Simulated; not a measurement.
# Bare LiF nanowire along [001]: a series in size parameter of the section

How do energy, forces, levels, charges and cost change as the structure grows and the share of atoms at its surface or edge shifts?

Computed with an electronic-structure code: Kohn-Sham DFT, PBE, PAW (set soft_2). Every run is a single point, with the atoms held where the recipe put them (cutoff of the plane-wave runs 420 eV, fixed occupations).

First member: square section of size parameter 3.53 Å cut from rock-salt LiF (a = 4.027 Å) along [001], 2 periods, 9 Å of vacuum; minimised with a classical potential (one cell length free).

Last member: square section of size parameter 8.03 Å cut from rock-salt LiF (a = 4.027 Å) along [001], 2 periods, 9 Å of vacuum; minimised with a classical potential (one cell length free).

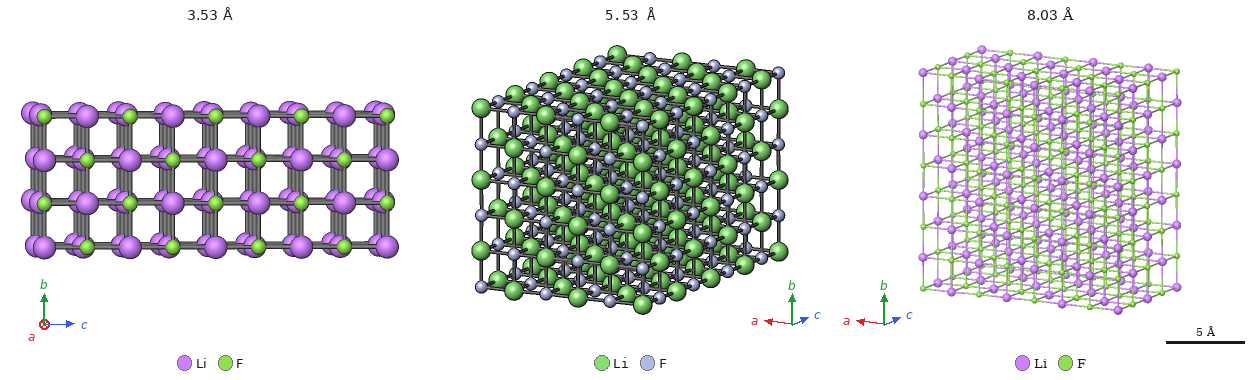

Three members of the series, labelled by size parameter of the section. 1×1×2 cells are drawn. Some periodic images of atoms are drawn too.

The members:

```
size parameter of the section (Å)  reduced formula  atoms  valence electrons  k-mesh        basis
                             3.53              LiF     64                320   1×1×1  plane waves
                             5.53              LiF    144                720   1×1×1  plane waves
                             8.03              LiF    256               1280   1×1×1  plane waves
```

The input of the first member, without its atom lines; other members have their own cell and atoms, and may differ in mesh, basis and outputs:

```yaml
crystal:
  lattice:
    - [15.0405, 0.0, 0.0]
    - [0.0, 15.0405, 0.0]
    - [0.0, 0.0, 8.1115]
  atoms:
    [... 64 lines ...]
kpoints:
  mp_grid: { grid: [1, 1, 1] }
hamiltonian:
  xc: pbe
scf:
  occupations: { method: fixed }
output:
  forces: true
  populations: true
  dos:
    method: { smearing: { sigma: 0.1 } }
    de: 0.1
    projected: { site_lists: { F: [F], Li: [Li] } }
  eigenvalues: true
  write_density: true
  write_potential: true
  volumetric_format: npy
```

Results; charges are mean Löwdin charges in e:

```
size parameter of the section (Å)  energy less the largest cell's (meV/atom)  r.m.s. force (eV/Å)  gap (eV)  q(Li)   q(F)
                             3.53                                       58.6                0.220                6.02  +0.81  -0.75
                             5.53                                       18.1                0.179                6.04  +0.80  -0.74
                             8.03                                        0.0                0.155                6.04  +0.80  -0.74
```

The gap is that between the highest filled and lowest empty Kohn-Sham level on the run's k-points; surface or edge levels can set it, and semilocal functionals tend to put gaps under measured ones. The projection misses up to 0.031 e an atom, so the charges add up to more than the cell's charge.

Bonds in each cell, which the recipe sets and DFT didn't move; cutoffs follow each cell's own g(r) within set bounds (mean length in Å, and neighbours of the second kind about the first):

```
size parameter of the section (Å)  F-Li length  F-Li count
                             3.53        2.050        5.00
                             5.53        2.038        5.33
                             8.03        2.032        5.50
```

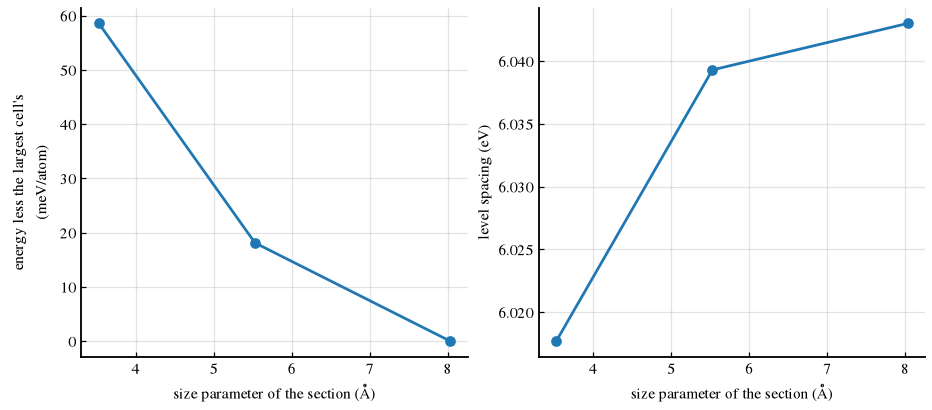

Results against size parameter of the section.

Cost on 8 threads of Arm Neoverse V2, shared host:

```
size parameter of the section (Å)  atoms              basis  k-mesh  SCF cycles     time  host memory (GiB)  Δ force from the first basis (meV/Å)
                             3.53     64        plane waves   1×1×1           8      8 s                1.7                                     -
                             3.53     64  support functions   1×1×1          11     56 s                4.6                                  0.47
                             5.53    144        plane waves   1×1×1           9     35 s                3.8                                     -
                             5.53    144  support functions   1×1×1          11  1.7 min                6.7                                  0.44
                             8.03    256        plane waves   1×1×1           9  1.9 min                7.8                                     -
                             8.03    256  support functions   1×1×1          14  3.7 min                9.4                                  0.40
```

The force difference holds the basis error of the plane-wave run too, whose cutoff is lower than the one behind the functions' grid. Times include the outputs that each run asked for, on hosts shared with other jobs.

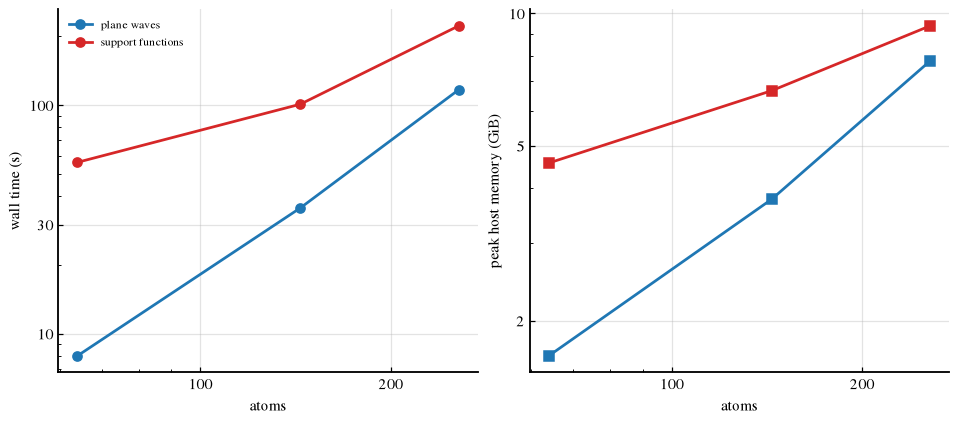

Wall time and memory against the number of atoms.

What the series shows: The energy per atom of the smallest cell lies 58.6 meV above that of the largest; what changes from cell to cell is the share of surface atoms. The two largest cells differ by 18.1 meV/atom. The gap goes from 6.02 eV at 3.53 to 6.04 eV at 8.03 Å; some meshes are coarse and needn't hold the band edges. Support functions take 7.0 times the wall time of plane waves at 64 atoms and 1.9 times at 256 (the times hold unlike extra outputs; shared hosts, so rough). The r.m.s. force goes steadily from 0.22 eV/Å at 3.53 to 0.15 eV/Å at 8.03 Å.

**Limits.** Beside vacuum, support functions can miss their usual error bounds without a warning.

[Logs are printed without paths, hosts, clocks, repeated set-up lines and the standing remarks that a program may print on its own settings, such as how far it seeks lower states.]

[Hosts, paths, dates, database ids (printed as entryN), source tags and the programs' standing remarks are cut or masked in the printed files.]
